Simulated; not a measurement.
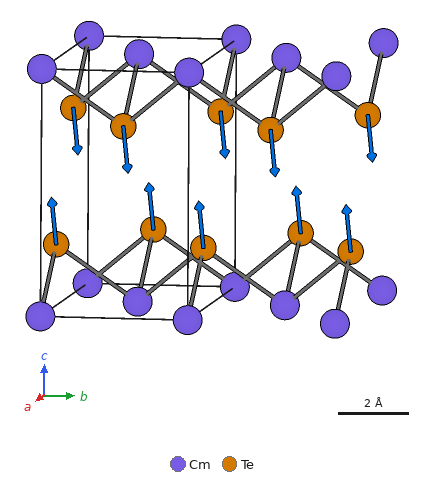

This is a relaxation of crystalline CmTe₂ (built on the AuTe2 type) (coarse preliminary run). The starting structure is drawn; blue arrows show the displacements (the part carried along by the change of the cell is left out), magnified 100 times.

A ball-and-stick model of the conventional cell (2 times the calculation's cell), repeated 1 × 2 × 1 with one cell outlined, seen slightly off an axis. Lengths and directions refer to the drawn axes.

Case: volume 37.957 Å^3/atom.

The calculation used DFT PBEsol, scalar-relativistic, plane waves, PAW. Settings: plane-wave cutoff 420 eV; k-point mesh 4 × 4 × 4; occupations gaussian; smearing width 0.05 eV; collinear spin; cell relaxed at fixed volume; force threshold 0.01 eV/Å; at most 40 steps.

Atoms of which element are displaced furthest, and by how much?

Answer. Tellurium: up to 0.017 Å, against 0.000 Å for curium.

What happened in the run?

Answer. The energy falls by 3.9 meV per cell of the calculation in 3 accepted moves (4 points after the start). The largest force component goes from 0.075 to 0.0054 eV/Å. The pressure goes from −0.96 to −1.24 GPa. At 1 point the geometry stayed and the basis and grid were re-selected for the new cell (energy shift of less than 0.05 meV per cell of the calculation at most each time). The largest moves relative to the cell, 0.017 Å, are those of Te atoms. Cm stays in place. The drawn cell changes at constant volume: a 7.374 → 7.407 Å (+0.5 %), b 4.314 → 4.249 Å (−1.5 %), c 7.163 → 7.239 Å (+1.1 %), β 91.8° → 91.7°. Some distances before and after: Cm–Te 3.033 → 3.053 Å. The space group stays C2/m (No. 12). The run may lie on a higher electronic state than the lowest, so the end point isn't shown to be the ground-state structure.

Run time: the PBEsol fixed-volume relaxation behind this (3 atoms in its input) needed 31 s on 4 threads (processor not recorded). The program was a development build.
